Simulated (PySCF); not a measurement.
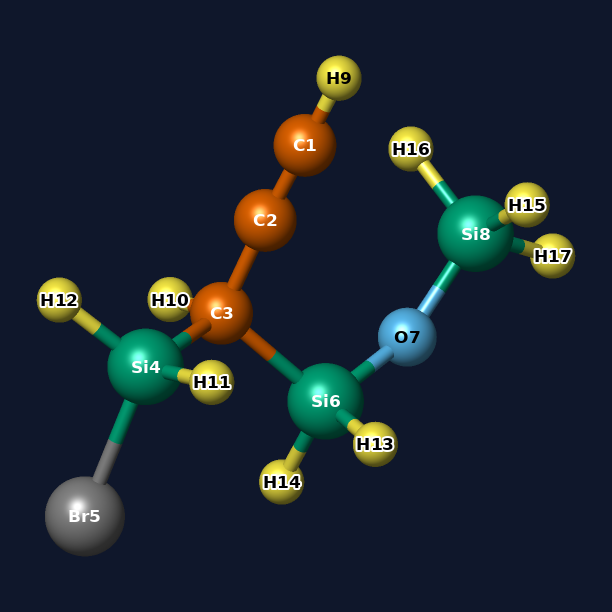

Every bond is drawn as one stick. The computed structure is the end point of a PBE0-D3(BJ)/def2-SVP optimisation. No frequency run is at hand to confirm it as a minimum. Level of theory: PBE0/pcSseg-1 in cyclohexane (IEF-PCM) (PySCF 2.14.0).

### Which bond between heavy atoms has the highest Mayer bond order?

C1–C2, 2.50, at a length of 1.214 Å.

List the Mayer bond orders of C1–C2, C2–C3, C3–Si4, C3–Si6, Si4–Br5, Si6–O7, O7–Si8 (bonds between heavy atoms, one of each equivalent set).

| bond | Mayer order | length (Å) |
| --- | --- | --- |
| C1–C2 | 2.50 | 1.214 |
| C2–C3 | 1.03 | 1.446 |
| C3–Si4 | 0.87 | 1.889 |
| C3–Si6 | 0.79 | 1.906 |
| Si4–Br5 | 0.89 | 2.234 |
| Si6–O7 | 0.94 | 1.649 |
| O7–Si8 | 0.88 | 1.661 |

Time and hardware: the PBE0/pcSseg-1 NMR shielding run behind this (17 atoms in its input) took 37 s (wall time) on one thread of AMD EPYC 7R13, with a peak memory of 1.2 GiB. The host was shared with other jobs.
